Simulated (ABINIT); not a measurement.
## Phonon calculation, with input and output: Al2P (part 1 of 2)

System: Al2P (P-1, 3 atoms in the cell).
Method: Kohn-Sham DFT of a periodic cell, LDA, PseudoDojo NC SR LDA v0.4.1 standard, no spin polarisation (ABINIT 10.8.3).

The structure was made by swapping elements on the sites of another compound; it need not be a known phase.

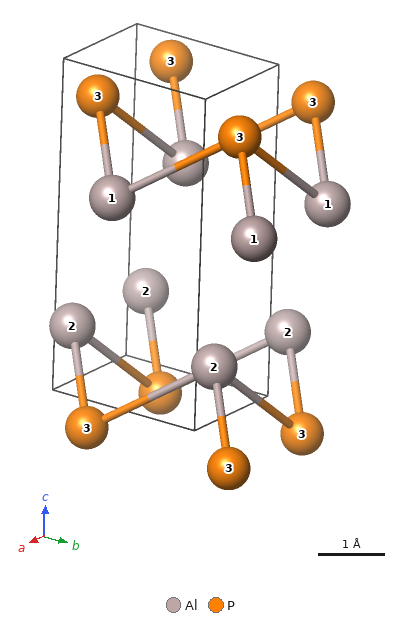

**Figure 1.** The structure (ball-and-stick view of the cell of the calculation, repeated 2 × 2 × 1, seen slightly off an axis; atoms are numbered from 1 in the order of the input). An atom can appear more than once, as a periodic image. Near neighbours in the periodic cell (some may lie outside the picture): Al has 3 P at 1.90 to 2.39 Å; P has 6 Al at 1.90 to 2.39 Å.

**Summary**

| quantity | value |
| --- | --- |
| outcome | converged |
| space group (tolerance 0.01 Å) | P-1 (2) |
| electrons treated | 11 |
| free energy | −314.4567 eV |
| Fermi energy | 9.069 eV |
| gap on the k-point mesh | none (metallic) |
| pressure | 52.03 GPa |
| largest force (length of the vector) | 9.250 eV/Å |
| hardware | 1 thread of Arm Neoverse N1, 24 GiB of memory available, shared host |
| wall time | 14 min |
| peak memory | 0.2 GiB |

**Notes**

Points of doubt noted for this run: atoms not at rest; k mesh coarse for metal response.

**Input**
```
ndtset 2

pp_dirpath "./"
pseudos "Al.upf, P.upf"

acell 3*1.0
rprim
     4.7782008520    -3.1630311463    -0.0295553166
     4.7928707959     3.1848423652    -0.0853116859
    -1.0316808599    -0.0845992591     9.5459571877
ntypat 2
znucl 13 15
natom 3
typat 1 1 2
chkprim 0
chksymtnons 0
tolsym 1.0e-6
xred
            3/4            3/4            3/4
            1/4            1/4            1/4
            1/2            1/2            0.0

ecut 24.0

ngkpt 8 8 4
nshiftk 1
shiftk 0.0 0.0 0.0

ixc 7

nband 14
occopt 3
tsmear 0.05 eV

nstep 80

prteig 0
prtebands 0
prtwf 0
prtden 0
prtpot 0

kptopt1 1
tolvrs1 1.0e-15
prtwf1 1
tolwfr1 1.0e-14
nbdbuf1 4
nline1 6

rfphon2 1
rfatpol2 1 3
rfdir2 1 1 1
getwfk2 1
kptopt2 2
nqpt2 1
qpt2 0.0 0.0 0.0
tolvrs2 1.0e-9
```

**File mrgddb.in**
```
merged_DDB
Al2P
2
runo_DS1_DDB
runo_DS2_DDB
```

**File anaddb.abi**
```
ddb_filepath "merged_DDB"
output_file "anaddb.abo"
outdata_prefix "ana"
asr 1
chneut 0
dipdip 0
dieflag 0
enunit 0
eivec 1
nph1l 1
qph1l 0.0 0.0 0.0 1.0
```

Run as:
```bash
abinit run.abi > log 2>&1
mrgddb < mrgddb.in > mrgddb.log 2>&1
anaddb anaddb.abi > anaddb.log 2>&1
```

**Log**
```
.Version 10.8.3 of ABINIT
 DATASET    1 : space group P-1 (#  2); Bravais aP (primitive triclinic)
================================================================================
 Values of the parameters that define the memory need for DATASET  1.
     intxc =       0    ionmov =       0      iscf =       7    lmnmax =       6
     lnmax =       6     mgfft =      45  mpssoang =       3    mqgrid =    3001
     natom =       3  nloc_mem =       1    nspden =       1   nspinor =       1
    nsppol =       1      nsym =       2    n1xccc =    2501    ntypat =       2
    occopt =       3   xclevel =       1
       mpw =        1640          nfft =       32805          nkpt =         132
================================================================================
================================================================================

 DATASET    2 : space group P-1 (#  2); Bravais aP (primitive triclinic)
================================================================================
 Values of the parameters that define the memory need for DATASET  2 (RF).
     intxc =       0      iscf =       7    lmnmax =       6     lnmax =       6
     mgfft =      45  mpssoang =       3    mqgrid =    3001     natom =       3
  nloc_mem =       1    nspden =       1   nspinor =       1    nsppol =       1
      nsym =       2    n1xccc =    2501    ntypat =       2    occopt =       3
   xclevel =       1
      nfft =       32805          nkpt =         132
================================================================================
================================================================================

--------------------------------------------------------------------------------
------------- Echo of variables that govern the present computation ------------
--------------------------------------------------------------------------------
 -outvars: echo values of preprocessed input variables --------
            acell      1.0000000000E+00  1.0000000000E+00  1.0000000000E+00 Bohr
              amu      2.69815390E+01  3.09737620E+01
          chkprim           0
      chksymtnons           0
             ecut      2.40000000E+01 Hartree
           getwfk1          0
           getwfk2          1
                       outvar_i_n : Printing only first  50 k-points.
              ixc           7
           jdtset        1    2
                       outvar_i_n : Printing only first  50 k-points.
           kptopt1          1
           kptopt2          2
         kptrlatt        8    0    0      0    8    0      0    0    4
          kptrlen      3.84076703E+01
            natom           3
            nband          14
           nbdbuf1          4
           nbdbuf2          2
           ndtset           2
            ngfft          27      27      45
             nkpt         132
            nline1          6
            nline2          4
             nqpt1          0
             nqpt2          1
            nstep          80
             nsym           2
           ntypat           2
                       prtocc : prtvol=0, do not print more k-points.
           occopt           3
        optdriver1          0
        optdriver2          1
           prtden           0
        prtebands           0
           prteig           0
            prtwf1          1
            prtwf2          0
           rfphon1          0
           rfphon2          1
            rprim      4.7782008520E+00 -3.1630311463E+00 -2.9555316600E-02
                       4.7928707959E+00  3.1848423652E+00 -8.5311685900E-02
                      -1.0316808599E+00 -8.4599259100E-02  9.5459571877E+00
          spgroup           2
           tolsym      1.00000000E-06
           tolvrs1     1.00000000E-15
           tolvrs2     1.00000000E-09
           tolwfr1     1.00000000E-14
           tolwfr2     0.00000000E+00
           tsmear      1.83746611E-03 Hartree
            typat      1  1  2
                       outvars : Printing only first  50 k-points.
           xangst      3.3891382477E+00 -2.4919499976E-02  3.7430384974E+00
                       1.1297127492E+00 -8.3064999921E-03  1.2476794991E+00
                       2.5323964983E+00  5.7709999880E-03 -3.0392499983E-02
            xcart      6.4045430910E+00 -4.7091030150E-02  7.0733176389E+00
                       2.1348476970E+00 -1.5697010050E-02  2.3577725463E+00
                       4.7855358240E+00  1.0905609450E-02 -5.7433501250E-02
             xred      7.5000000000E-01  7.5000000000E-01  7.5000000000E-01
                       2.5000000000E-01  2.5000000000E-01  2.5000000000E-01
                       5.0000000000E-01  5.0000000000E-01 -3.4187843912E-19
            znucl       13.00000   15.00000

================================================================================

 chkinp: Checking input parameters for consistency, jdtset=   1.

 chkinp: Checking input parameters for consistency, jdtset=   2.

================================================================================
== DATASET  1 ==================================================================

--- !DatasetInfo
iteration_state: {dtset: 1, }
dimensions: {natom: 3, nkpt: 132, mband: 14, nsppol: 1, nspinor: 1, nspden: 1, mpw: 1640, }
cutoff_energies: {ecut:  24.0, pawecutdg:  -1.0, }
electrons: {nelect:   1.10000000E+01, charge:   0.00000000E+00, occopt:   3.00000000E+00, tsmear:   1.83746611E-03, }
meta: {optdriver: 0, ionmov: 0, optcell: 0, iscf: 7, paral_kgb: 0, }
...

 Exchange-correlation functional for the present dataset will be:
  LDA: Perdew-Wang 92 LSD fit to Ceperley-Alder data - ixc=7
  J.P.Perdew and Y.Wang, PRB 45, 13244 (1992)

 Real(R)+Recip(G) space primitive vectors, cartesian coordinates (Bohr,Bohr^-1):
 R(1)=  4.7782009 -3.1630311 -0.0295553  G(1)=  0.1049602 -0.1576883  0.0099461
 R(2)=  4.7928708  3.1848424 -0.0853117  G(2)=  0.1042748  0.1574033  0.0126645
 R(3)= -1.0316809 -0.0845993  9.5459572  G(3)=  0.0012569  0.0009185  0.1049004
 Unit cell volume ucvol=  2.8958733E+02 bohr^3
 Angles (23,13,12)=  9.62629986E+01  9.51553638E+01  6.71055048E+01 degrees

 getcut: wavevector=  0.0000  0.0000  0.0000  ngfft=  27  27  45
         ecut(hartree)=     24.000   => boxcut(ratio)=   2.04884

--- Pseudopotential description ------------------------------------------------
- pspini: atom type   1  psp file is ./Al.upf
  13.00000   3.00000  180309                  znucl, zion, pspdat
12 -1012 2 -1 1854                            pspcod,pspxc,lmax,lloc,mmax
     nproj     2     2     2

- pspini: atom type   2  psp file is ./P.upf
  15.00000   5.00000  180309                  znucl, zion, pspdat
12 -1012 2 -1 1298                            pspcod,pspxc,lmax,lloc,mmax
     nproj     2     2     2

   8.99845711E+01                                ecore*ucvol(ha*bohr**3)
--------------------------------------------------------------------------------

================================================================================

--- !BeginCycle
iteration_state: {dtset: 1, }
solver: {iscf: 7, nstep: 80, nline: 6, wfoptalg: 0, }
tolerances: {tolwfr: 1.00E-14, tolvrs: 1.00E-15, }
...

     iter   Etot(hartree)      deltaE(h)  residm     vres2
 ETOT  1  -11.491419096784    -1.149E+01 9.367E-03 4.065E+02
 ETOT  2  -11.554954662607    -6.354E-02 1.606E-05 4.245E+00
 ETOT  3  -11.556047898389    -1.093E-03 5.305E-05 1.900E-01
 ETOT  4  -11.556071012195    -2.311E-05 7.711E-07 6.566E-04
 ETOT  5  -11.556071112542    -1.003E-07 4.971E-09 7.750E-05
 ETOT  6  -11.556071121605    -9.063E-09 3.550E-10 1.914E-07
 ETOT  7  -11.556071121633    -2.809E-11 2.095E-12 6.808E-09
 ETOT  8  -11.556071121634    -1.014E-12 3.081E-14 2.121E-11
 ETOT  9  -11.556071121634     7.994E-14 8.373E-15 6.144E-14
 ETOT 10  -11.556071121634     1.599E-14 8.338E-15 1.047E-15
 ETOT 11  -11.556071121634     7.638E-14 8.332E-15 8.612E-18

 At SCF step   11  max residual=  8.33E-15 < tolwfr=  1.00E-14 AND vres2   =  8.61E-18 < tolvrs=  1.00E-15 =>converged.

 Cartesian components of stress tensor (hartree/bohr^3)
  sigma(1 1)= -2.92500062E-03  sigma(3 2)= -1.25321429E-05
  sigma(2 2)= -5.24388403E-04  sigma(3 1)=  1.84628829E-03
  sigma(3 3)= -1.85626451E-03  sigma(2 1)= -1.91897076E-05

--- !ResultsGS
iteration_state: {dtset: 1, }
comment   : Summary of ground state results
lattice_vectors:
- [  4.7782009,  -3.1630311,  -0.0295553, ]
- [  4.7928708,   3.1848424,  -0.0853117, ]
- [ -1.0316809,  -0.0845993,   9.5459572, ]
lattice_lengths: [   5.73034,    5.75518,    9.60192, ]
lattice_angles: [ 96.263,  95.155,  67.106, ] # degrees, (23, 13, 12)
lattice_volume:   2.8958733E+02
convergence: {deltae:  7.638E-14, res2:  8.612E-18, residm:  8.332E-15, diffor: null, }
etotal    :  -1.15560711E+01
entropy   :   0.00000000E+00
fermie    :   3.33283206E-01
cartesian_stress_tensor: # hartree/bohr^3
- [ -2.92500062E-03,  -1.91897076E-05,   1.84628829E-03, ]
- [ -1.91897076E-05,  -5.24388403E-04,  -1.25321429E-05, ]
- [  1.84628829E-03,  -1.25321429E-05,  -1.85626451E-03, ]
pressure_GPa:   5.2033E+01
xred      :
- [  7.5000E-01,   7.5000E-01,   7.5000E-01, Al]
- [  2.5000E-01,   2.5000E-01,   2.5000E-01, Al]
- [  5.0000E-01,   5.0000E-01,  -3.4188E-19,  P]
cartesian_forces: # hartree/bohr
- [  1.12423111E-01,  -6.01106385E-04,  -1.40427543E-01, ]
- [ -1.12423111E-01,   6.01106385E-04,   1.40427543E-01, ]
- [ -0.00000000E+00,  -0.00000000E+00,  -0.00000000E+00, ]
force_length_stats: {min:   0.00000000E+00, max:   1.79886664E-01, mean:   1.19924443E-01, }
...

 Integrated electronic density in atomic spheres:
 ------------------------------------------------
 Atom  Sphere_radius  Integrated_density
    1        2.00000          1.13366246
    2        2.00000          1.13366246
    3        2.00000          3.33519496
================================================================================

 ----iterations are completed or convergence reached----

 Mean square residual over all n,k,spin=   60.579E-17; max=  83.324E-16
 reduced coordinates (array xred) for    3 atoms
       0.750000000000      0.750000000000      0.750000000000
       0.250000000000      0.250000000000      0.250000000000
       0.500000000000      0.500000000000     -0.000000000000
 rms dE/dt=  7.7712E-01; max dE/dt=  1.4564E+00; dE/dt below (all hartree)
    1      -0.543231902378     -0.548895125737      1.456449228460
    2       0.543231902378      0.548895125737     -1.456449228460
    3       0.000000000000      0.000000000000      0.000000000000

 cartesian coordinates (angstrom) at end:
    1      3.38913824770423    -0.02491949997642     3.74303849744478
    2      1.12971274923474    -0.00830649999214     1.24767949914826
    3      2.53239649827624     0.00577099998803    -0.03039249998325

 cartesian forces (hartree/bohr) at end:
    1      0.11242311077286    -0.00060110638460    -0.14042754264052
    2     -0.11242311077286     0.00060110638460     0.14042754264052
    3     -0.00000000000000    -0.00000000000000    -0.00000000000000
 frms,max,avg= 8.4799387E-02 1.4042754E-01   0.000E+00  0.000E+00  0.000E+00 h/b

 cartesian forces (eV/Angstrom) at end:
    1      5.78102879198073    -0.03091013309053    -7.22107457809223
    2     -5.78102879198073     0.03091013309053     7.22107457809223
    3     -0.00000000000000    -0.00000000000000    -0.00000000000000
 frms,max,avg= 4.3605598E+00 7.2210746E+00   0.000E+00  0.000E+00  0.000E+00 e/A
 length scales=  1.000000000000  1.000000000000  1.000000000000 bohr
              =  0.529177210544  0.529177210544  0.529177210544 angstroms
 Fermi (or HOMO) energy (hartree) =   0.33328   Average Vxc (hartree)=  -0.38686
 Eigenvalues (hartree) for nkpt= 132  k points:
 kpt#   1, nband= 14, wtk=  0.00391, kpt=  0.0000  0.0000  0.0000 (reduced coord)
  -0.24896    0.02414    0.09949    0.30298    0.31040    0.42722    0.45912    0.55660
   0.56450    0.58718    0.65482    0.66674    0.67535    0.70611
      occupation numbers for kpt#   1
   2.00000    2.00000    2.00000    2.00000    1.99999    0.00000    0.00000    0.00000
   0.00000    0.00000    0.00000    0.00000    0.00000    0.00000
 prteigrs : prtvol=0 or 1, do not print more k-points.

--- !EnergyTerms
iteration_state     : {dtset: 1, }
comment             : Components of total free energy in Hartree
kinetic             :  4.95096023139134E+00
hartree             :  1.67204038049045E+00
xc                  : -4.54785932585274E+00
Ewald energy        : -1.15118295001329E+01
psp_core            :  3.10733802311202E-01
local_psp           : -4.57632981248652E+00
non_local_psp       :  2.14639381940526E+00
internal            : -1.15558904048739E+01
'-kT*entropy'       : -1.80716760100154E-04
total_energy        : -1.15560711216340E+01
total_energy_eV     : -3.14456714776810E+02
band_energy         :  1.10967050907793E+00
...

 Cartesian components of stress tensor (hartree/bohr^3)
  sigma(1 1)= -2.92500062E-03  sigma(3 2)= -1.25321429E-05
  sigma(2 2)= -5.24388403E-04  sigma(3 1)=  1.84628829E-03
  sigma(3 3)= -1.85626451E-03  sigma(2 1)= -1.91897076E-05

-Cartesian components of stress tensor (GPa)         [Pressure=  5.2033E+01 GPa]
- sigma(1 1)= -8.60564893E+01  sigma(3 2)= -3.68708373E-01
- sigma(2 2)= -1.54280395E+01  sigma(3 1)=  5.43196767E+01
- sigma(3 3)= -5.46131873E+01  sigma(2 1)= -5.64580691E-01

================================================================================
== DATASET  2 ==================================================================

--- !DatasetInfo
iteration_state: {dtset: 2, }
dimensions: {natom: 3, nkpt: 132, mband: 14, nsppol: 1, nspinor: 1, nspden: 1, mpw: 1641, }
cutoff_energies: {ecut:  24.0, pawecutdg:  -1.0, }
electrons: {nelect:   1.10000000E+01, charge:   0.00000000E+00, occopt:   3.00000000E+00, tsmear:   1.83746611E-03, }
meta: {optdriver: 1, rfphon: 1, }
...

 mkfilename : getwfk/=0, take file _WFK from output of DATASET   1.

 Exchange-correlation functional for the present dataset will be:
  LDA: Perdew-Wang 92 LSD fit to Ceperley-Alder data - ixc=7
  J.P.Perdew and Y.Wang, PRB 45, 13244 (1992)

 Real(R)+Recip(G) space primitive vectors, cartesian coordinates (Bohr,Bohr^-1):
 R(1)=  4.7782009 -3.1630311 -0.0295553  G(1)=  0.1049602 -0.1576883  0.0099461
 R(2)=  4.7928708  3.1848424 -0.0853117  G(2)=  0.1042748  0.1574033  0.0126645
 R(3)= -1.0316809 -0.0845993  9.5459572  G(3)=  0.0012569  0.0009185  0.1049004
 Unit cell volume ucvol=  2.8958733E+02 bohr^3
 Angles (23,13,12)=  9.62629986E+01  9.51553638E+01  6.71055048E+01 degrees
 setup1 : take into account q-point for computing boxcut.

 getcut: wavevector=  0.0000  0.0000  0.0000  ngfft=  27  27  45
         ecut(hartree)=     24.000   => boxcut(ratio)=   2.04884
--------------------------------------------------------------------------------

 ==>  initialize data related to q vector <==
```
